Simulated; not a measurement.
**FH₅O₂Si₂···OH (doublet): density, localisation and related maps**

The calculation's input:

```
crystal:
  periodic: [false, false, false]
  atoms:
    - { symbol: Si, position_ang: [0.021913, -0.161535, 0.157322] }
    - { symbol: H, position_ang: [0.07524, 0.459239, 1.476929] }
    - { symbol: O, position_ang: [1.493758, -0.604434, -0.32805] }
    - { symbol: Si, position_ang: [2.68541, -1.462206, -1.075858] }
    - { symbol: H, position_ang: [2.122318, -2.262514, -2.182868] }
    - { symbol: H, position_ang: [3.696418, -0.524268, -1.601593] }
    - { symbol: H, position_ang: [3.320966, -2.366689, -0.09716] }
    - { symbol: F, position_ang: [-0.579239, 0.911113, -0.872136] }
    - { symbol: O, position_ang: [-0.958814, -1.464999, 0.132474] }
    - { symbol: H, position_ang: [-1.884177, -1.374056, -0.031702] }
    - { symbol: O, position_ang: [-0.602871, 0.178128, 3.574955] }
    - { symbol: H, position_ang: [-0.355922, -0.74118, 3.668186] }
magnetization:
  spin_polarized: true
  initial_magnetization: 1
basis:
  gaussian: { orbitals: def2-SVP }
hamiltonian:
  xc: hf
relax:
  f_tol: 0.03
  max_steps: 50
output:
  orbitals: {}
```

Command:

```sh
dft run input.yaml --threads 4 --pin off --max-ram 5120MiB --backend cpu --events-out ev --progress --plain --runs-dir out
```

The fields are those of the run's last geometry, not of the input's.

Theory: UHF/def2-SVP.

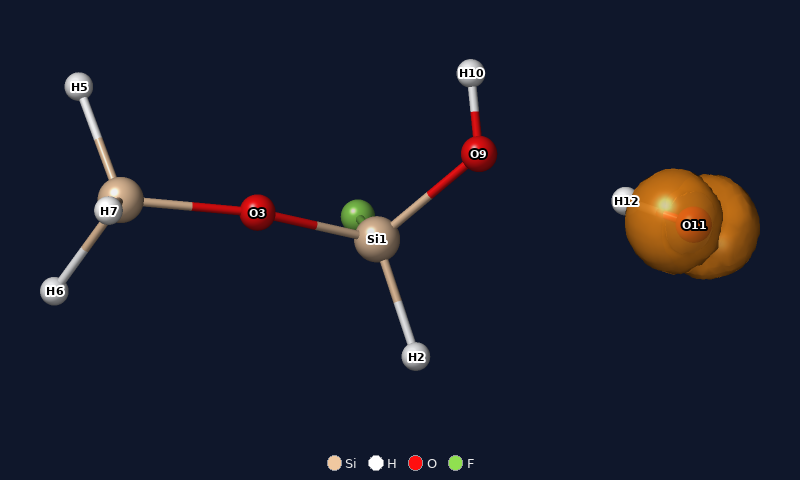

Figure 1. Isosurfaces of the spin density at +0.15 (orange) and −0.15 e/Å³ (purple), seen from one side.

### Where is the unpaired spin?

The unpaired spin (1 electron) lies mostly on O11 (about 1.0), in electrons by Hirshfeld's partition. Only one sign reaches the isovalue.

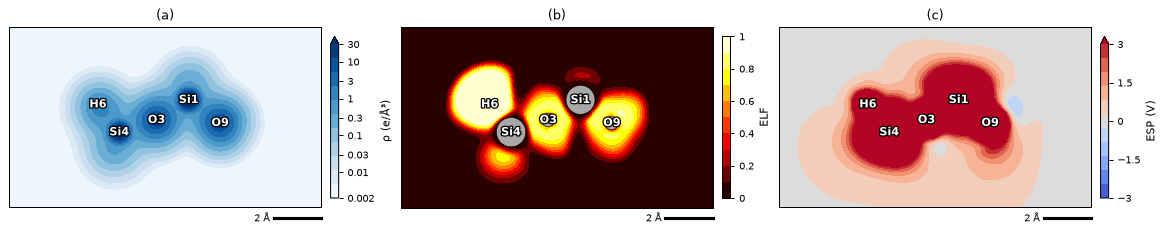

Figure 2. (a) total electron density; (b) electron localisation function; (c) electrostatic potential on the plane of atoms O3, Si1 and O9. Grey discs cover the atomic cores in the ELF map.

### Describe what can be read from this map.

The plane passes through Si, O and H nuclei. Si–O (1.61 Å): the density is about 1.1 e/Å³ at the midpoint; the ELF peaks at about 0.85 between the atoms: a polar covalent bond. Si–H (1.48 Å): ρ is about 0.79 e/Å³ halfway; the ELF climbs to about 1 towards the hydrogen, as it does in any bond to H. The ELF also peaks beside O3 and O9, away from the bonds: non-bonding electrons, paired or unpaired. Outside the dense part of the complex the potential is most negative (−0.7 V) near O9.

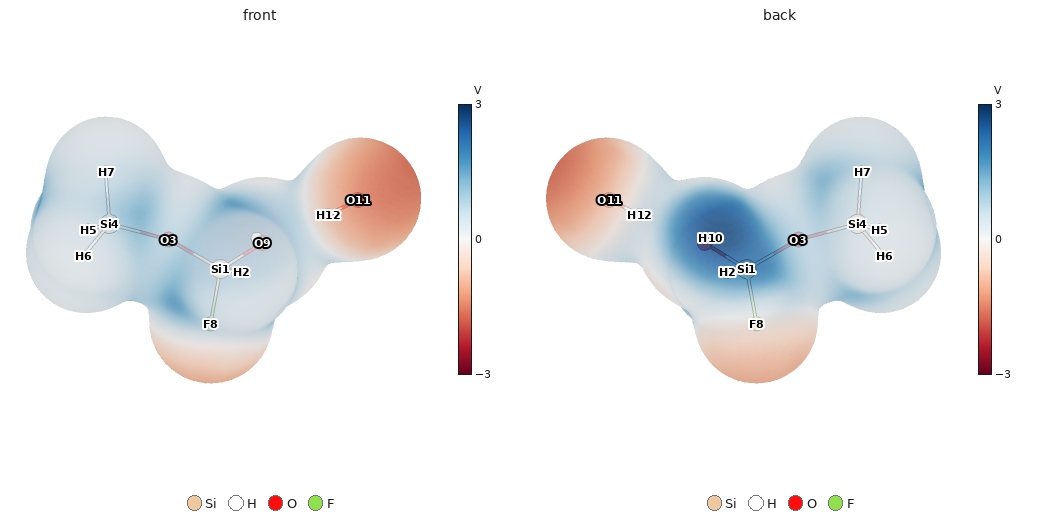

Figure 3. The molecular electrostatic potential painted on the density surface at 0.001 e/bohr³, seen from the front and from behind; red is negative and blue positive.

### Which sites attract a positive test charge, and which a negative one?

A positive charge is drawn to the negative regions and a negative charge to the positive ones. The most negative region (about −1.6 V, or −37 kcal/mol for a unit charge) lies over O11, the most positive (about +2.7 V, or +62 kcal/mol for a unit charge) over H10. O11 is a likely acceptor of a hydrogen bond.

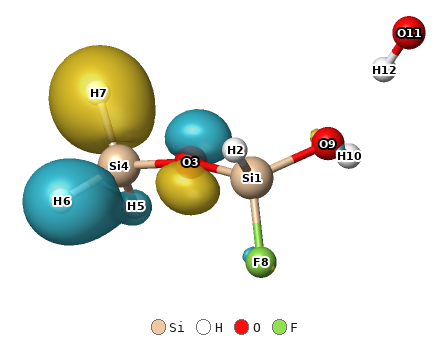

Figure 4. The HOMO−1 (α) at ±0.15 Å⁻³ᐟ² (yellow and cyan are the two phases), seen at a tilt.

### Where does this orbital lie, and at what energy?

It lies mainly on Si4 (about 35 %), H7 (about 30 %), O3 (about 15 %) and H6 (about 15 %). Its energy is −13.09 eV.

Run time: the run behind this (12 atoms in its input) took 2.4 min of wall time on 4 threads of Arm Neoverse V1, with a peak memory of 0.54 GiB. The host was shared with other jobs. The program was a development build.
